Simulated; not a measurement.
# The band structure of BiTeI

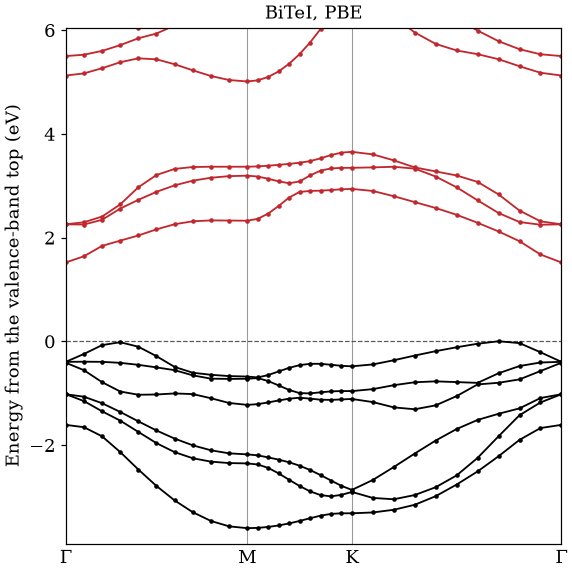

A single layer of BiTeI with a hexagonal cell, 3.8 Å from its lowest to its highest nuclei, with a = 4.426 Å in the plane. The plot shows bands taken from a PBE calculation by the program (a plane-wave cutoff of 420 eV and 6 × 6 × 1 k-points). Dots are the computed points. Zero is the top of the valence band.

On the lines shown, the highest filled state is between Γ and K (about 30 % of the way from Γ), the lowest empty one at Γ. The gap between them is 1.52 eV and indirect; the smallest vertical gap is 1.88 eV, between Γ and M (about 10 % of the way from Γ). The top valence bands (6 of them) reach down to −3.6 eV. PBE as a rule gives too small a gap, so the measured one is probably larger. Spin–orbit coupling is left out.

```
point  highest filled (eV)  lowest empty (eV)  difference (eV)
    Γ                −0.40               1.52             1.92
    M                −0.68               2.32             3.00
    K                −0.48               2.94             3.42
```

Run time: 2.4 min on 12 threads of Arm Neoverse V2, shared host (SCF and bands, PBE, BiTeI, 3 atoms, k-mesh 6×6×1, cutoff 420 eV).
